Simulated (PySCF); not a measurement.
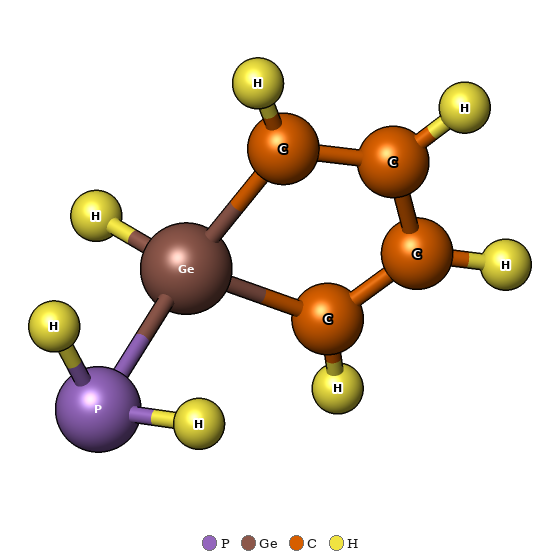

The molecule: C₄H₇GeP, SMILES [PH2][GeH]1[CH]=CC=[CH]1, singlet.

Vertical TDDFT excitations, PBE0/def2-SVPD with PySCF 2.14.0, at a GFN2-xTB geometry (no frequency check), gas phase.

> What does its absorption spectrum look like?

The lowest singlet lies at 4.35 eV (285 nm, f = 0.040); the brightest of the first 6 is S2 at 4.97 eV (250 nm), f = 0.065, mainly HOMO−1 → LUMO (85 %). No singlet lies below 3.1 eV (beyond 400 nm), so at this level no vertical transition falls in the visible.


```
state  E (eV)  λ (nm)      f        main character
   S1    4.35     285  0.040    HOMO → LUMO (97 %)
   S2    4.97     250  0.065  HOMO−1 → LUMO (85 %)
   S3    5.44     228  0.046  HOMO−2 → LUMO (77 %)
   S4    5.95     208  0.003  HOMO → LUMO+1 (91 %)
   S5    6.11     203  0.051  HOMO−3 → LUMO (67 %)
   S6    6.23     199  0.010  HOMO → LUMO+2 (80 %)
```

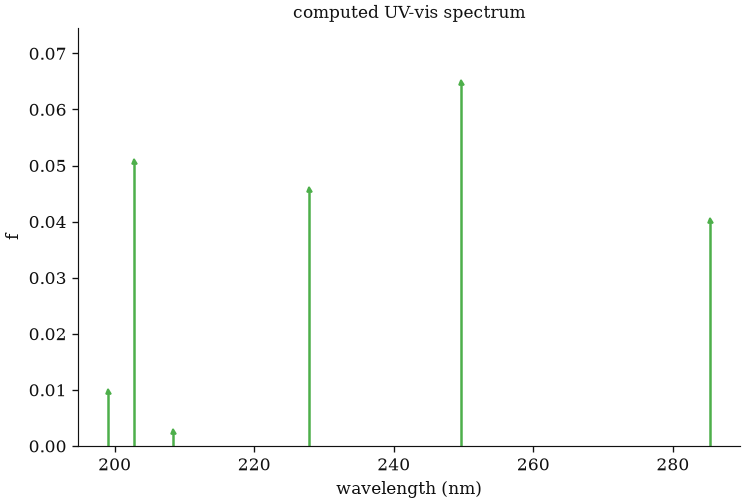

The lowest 6 singlet states are shown.

Known limits of this run: the tight-binding geometry is rougher than a DFT one and adds to the error; core orbitals are frozen in the response.

Time and hardware: the TDDFT PBE0/def2-SVPD run behind this (13 atoms in its input) took 32 s of wall time on one thread of Arm Neoverse V1, with a peak memory of 0.92 GiB. The host was shared, so the time is rough.
